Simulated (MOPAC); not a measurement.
# MoN2H2ClF (SMILES [NH]=[Mo](=[NH])([F])[Cl]) at PM6-D3H4

What is the vertical ionisation energy of MoN2H2ClF at PM6-D3H4? 

The results are computed with MOPAC 23.2.5.

### 1 The molecule

MoN2H2ClF has 7 atoms, charge 0, and is taken as a singlet. SMILES: `[NH]=[Mo](=[NH])([F])[Cl]`. The shape was relaxed beforehand at PM6-D3H4.

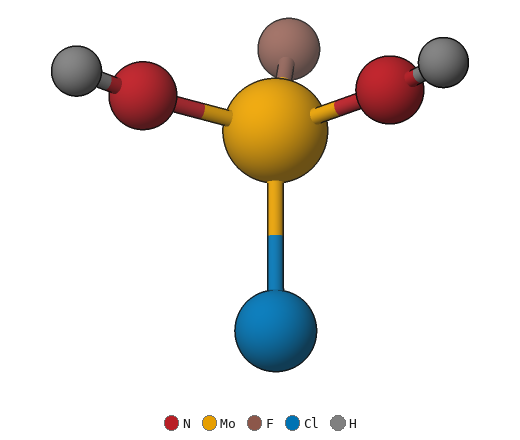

Viewed from a chosen angle; nitrogen red, molybdenum amber, fluorine brown, chlorine blue, hydrogen grey.

### 2 The harmonic vibrations at PM6-D3H4

The input, mol.mop:

```
PM6-D3H4 FORCE THERMO AUX(PRECISION=6) T=10M THREADS=1
ClFH2MoN2 charge 0
[NH]=[Mo](=[NH])([F])[Cl]
N     -1.173674 +1     0.529275 +1     0.748756 +1
Mo    -0.171085 +1    -0.068463 +1    -0.548876 +1
N      1.366063 +1    -0.668494 +1     0.019928 +1
F     -1.096548 +1    -1.529643 +1    -1.373539 +1
Cl     0.551147 +1     2.011475 +1    -1.450131 +1
H     -1.593256 +1     0.832879 +1     1.592353 +1
H      2.180069 +1    -0.946690 +1     0.509722 +1
```

On the command line:

```console
$ mopac mol.mop
```

mol.out:

```text
MOPAC v23.2.5
PM6-D3H4 CALCULATION RESULTS
[...]
           Empirical Formula: H2 N2 Mo F Cl  =     7 atoms
      MOLECULAR POINT GROUP   :   Cs
[...]
 DIPOLE           X         Y         Z       TOTAL
 POINT-CHG.    -1.938     2.895    -0.019     3.484
 HYBRID         0.517    -0.772     0.699     1.163
 SUM           -1.422     2.123     0.681     2.644
          GRADIENT NORM =   0.05543
[...]
          ZERO POINT ENERGY      19.305 KCAL/MOL
[...]
 FREQUENCY           116.02         Mo2 -- F 4         +27.3% (141.5%)      0.2%
[...]
 FREQUENCY           162.08         N 1 -- Mo2         +23.2% (165.3%)     15.1%
[...]
 FREQUENCY          1021.88         Mo2 -- N 3         +28.7% ( 74.0%)     98.6%
[...]
 FREQUENCY          1044.19         N 3 -- H 7         +40.1% ( 66.2%)      4.4%
[...]
 FREQUENCY          2859.77         N 3 -- H 7         +49.4% ( 70.7%)    100.0%
[...]
 FREQUENCY          2862.24         N 1 -- H 6         +49.4% ( 70.7%)    100.0%
[...]
   TEMP. (K)   PARTITION FUNCTION   H.O.F.    ENTHALPY  HEAT CAPACITY ENTROPY
                                   KCAL/MOL   CAL/MOLE    CAL/K/MOL  CAL/K/MOL
 298.00  VIB.     0.1962D+02                  2273.4594    14.2501    13.5442
         ROT.     0.2550D+06                   888.2803     2.9808    27.7192
         INT.     0.5003D+07                  3161.7397    17.2309    41.2634
         TRA.     0.2343D+28                  1480.4672     4.9680    41.4748
         TOT.                      -55.524    4642.2069    22.1989    82.7382
 200.00  VIB.     0.5432D+01                  1050.9728    10.6143     8.6179
         ROT.     0.1402D+06                   596.1613     2.9808    26.5305
[...]
           FORCE CONSTANT IN CARTESIAN COORDINATES (Millidynes/A)
    ATOM   CHEMICAL       X               Y               Z
   NUMBER   SYMBOL  FORCE CONSTANT  FORCE CONSTANT  FORCE CONSTANT
      1       N       11.288776        1.714914        1.711477
      2      Mo        9.632369        8.536261        5.039066
      3       N        2.499576       10.504133        1.711458
      4       F        0.498857        0.861159        2.237645
      5      Cl        0.206805        0.255445        1.780220
      6       H        4.415839        0.552180        0.490509
      7       H        0.616212        4.351817        0.490500
[...]
 * JOB ENDED NORMALLY *
[...]
```

Run time: 0.18 s. Hardware: 1 thread of Arm Neoverse V1, shared host.

### 3 The doublet cation: the energy at PM6-D3H4

The input, calc.mop:

```
pm6-d3h4 disp 1scf charge=1 aux(precision=6) t=10m threads=1
ClFH2MoN2 energy

N     -1.173674 +1     0.529275 +1     0.748756 +1
Mo    -0.171085 +1    -0.068463 +1    -0.548876 +1
N      1.366063 +1    -0.668494 +1     0.019928 +1
F     -1.096548 +1    -1.529643 +1    -1.373539 +1
Cl     0.551147 +1     2.011475 +1    -1.450131 +1
H     -1.593256 +1     0.832879 +1     1.592353 +1
H      2.180069 +1    -0.946690 +1     0.509722 +1
```

On the command line:

```console
$ mopac calc.mop
```

calc.out:

```text
MOPAC v23.2.5
PM6-D3H4 CALCULATION RESULTS
[...]
           Empirical Formula: H2 N2 Mo F Cl  =     7 atoms
      MOLECULAR POINT GROUP   :   Cs
[...]
     SCF FIELD WAS ACHIEVED
[...]
                              SUM =        152.89012 KCAL/MOL = FINAL HEAT OF FORMATION
          TOTAL ENERGY            =      -1298.16996 EV
          ELECTRONIC ENERGY       =      -3387.39260 EV
          CORE-CORE REPULSION     =       2089.22265 EV
          COSMO AREA              =        128.29 SQUARE ANGSTROMS
          COSMO VOLUME            =        118.29 CUBIC ANGSTROMS
          IONIZATION POTENTIAL    =         15.057068 EV
          ALPHA SOMO LUMO (EV)    =        -15.297 -5.666
          BETA  SOMO LUMO (EV)    =        -15.057 -8.435
          NO. OF ALPHA ELECTRONS  =         16
          NO. OF BETA  ELECTRONS  =         15
          MOLECULAR WEIGHT        =        180.4206         POINT GROUP:  Cs
[...]
                             CARTESIAN COORDINATES
   1    N       -1.173674000     0.529275000     0.748756000
   2   Mo       -0.171085000    -0.068463000    -0.548876000
   3    N        1.366063000    -0.668494000     0.019928000
   4    F       -1.096548000    -1.529643000    -1.373539000
   5   Cl        0.551147000     2.011475000    -1.450131000
   6    H       -1.593256000     0.832879000     1.592353000
   7    H        2.180069000    -0.946690000     0.509722000
           Empirical Formula: H2 N2 Mo F Cl  =     7 atoms
      MOLECULAR POINT GROUP   :   Cs
[...]
              NET ATOMIC CHARGES AND DIPOLE CONTRIBUTIONS
  ATOM NO.   TYPE          CHARGE      No. of ELECS.   s-Pop       p-Pop       d-Pop
    1          N          -0.063451        5.0635     1.54202     3.52143
    2         Mo           1.178281        4.8217     0.23181     0.42597     4.16394
    3          N          -0.063270        5.0633     1.54204     3.52123
    4          F          -0.416898        7.4169     1.93572     5.48118
    5         Cl          -0.137655        7.1377     1.99259     5.14257     0.00250
    6          H           0.251509        0.7485     0.74849
    7          H           0.251483        0.7485     0.74852
 DIPOLE           X         Y         Z       TOTAL
 POINT-CHG.     1.898     0.355     6.030     6.332
 HYBRID        -0.934    -0.937    -1.715     2.166
 SUM            0.964    -0.582     4.315     4.460
[...]
                    (S**2)  =    0.878894
[...]
 * JOB ENDED NORMALLY *
[...]
```

Run time: 0.04 s. Hardware: 1 thread of Arm Neoverse V1, shared host.

### 4 Outcome

At PM6-D3H4:

| quantity | value |
| --- | --- |
| run 2, PM6-D3H4: heat of formation | -55.5 kcal/mol |
| run 2, PM6-D3H4: lowest harmonic wavenumber | 116 cm⁻¹ |
| run 2, PM6-D3H4: highest harmonic wavenumber | 2862 cm⁻¹ |
| run 2, PM6-D3H4: zero-point energy | 80.8 kJ/mol |
| doublet cation: total energy | -47.70687 Eh |
| doublet cation: HOMO energy (over α and β) | -15.06 eV |
| doublet cation: LUMO energy (over α and β) | -8.44 eV |
| doublet cation: dispersion energy | -2.17 kJ/mol |
| doublet cation: heat of formation | 152.9 kcal/mol |
| doublet cation: ⟨S²⟩ | 0.879 |
| vertical ionisation energy (to the doublet cation) | 9.038 eV |

What this shows: The vertical ionisation energy comes to 9.04 eV (872 kJ/mol). All 15 modes (run 2, PM6-D3H4) are real, so the shape is a minimum at this level. ⟨S²⟩ (doublet cation) is 0.88 where a pure doublet has 0.75: the reference is spin-contaminated.
